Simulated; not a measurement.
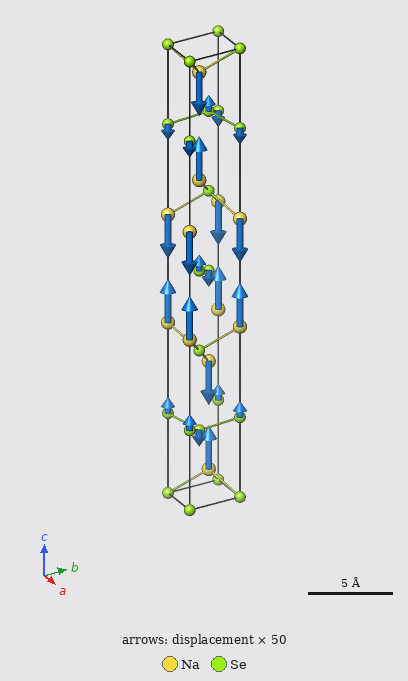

This is a relaxation of solid Na$_{2}$Se$_{3}$ (built on the tetradymite_166 type). The starting structure is drawn; blue arrows show the displacements (the part carried along by the change of the cell is left out), magnified 50 times.

Style: ball-and-stick. Shown: the conventional cell (3 times the calculation's cell), slightly off an axis. Lengths and directions refer to the drawn axes.

Case: tetradymite type (R-3m, No. 166).

These are results of DFT PBE, scalar-relativistic, plane waves, PAW, not measurements. (plane-wave cutoff 420 eV; k-point mesh 12 × 12 × 12; occupations gaussian; smearing width 0.1 eV; no spin polarisation; cell and atoms relaxed; force threshold 0.01 eV/Å; at most 80 steps)

Question: Atoms of which element are displaced furthest, and by how much?

Answer: Sodium: up to 0.054 Å, against 0.020 Å for selenium.

Question: What happened in the run?

Answer: After 5 accepted moves (7 points after the start) the energy has fallen by 4.0 meV per cell of the calculation. The largest force component goes from 0.083 to 0.00016 eV/Å. The pressure goes from 0.04 to 0.00 GPa. The line search rejected the trial step at point 1 of the run, counted from 0. At 1 point the geometry stayed and the basis and grid were re-selected for the new cell (energy shift of 0.2 meV per cell of the calculation at most each time). The largest moves relative to the cell, 0.054 Å, are those of Na atoms. Largest moves by element: Na 0.054 Å, Se 0.020 Å. The drawn cell changes as follows: a = b 4.412 → 4.411 Å (0.0 %), c 27.641 → 26.826 Å (−2.9 %); the volume changes by −3.0 %. Some distances before and after: Na–Se 2.854 → 2.860 Å, Se–Se 2.621 → 2.625 Å. The space group stays R-3m (No. 166).

The PBE cell relaxation behind this (5 atoms in its input) took 9.7 min of wall time on one thread of Arm Neoverse V1, with a peak memory of 0.98 GiB. Launch command: `dft run input.yaml --threads 1 --pin off --max-ram 2560MiB --backend cpu --events-out ev --progress --plain --runs-dir out`. The host was shared with other jobs. The program was a development build.
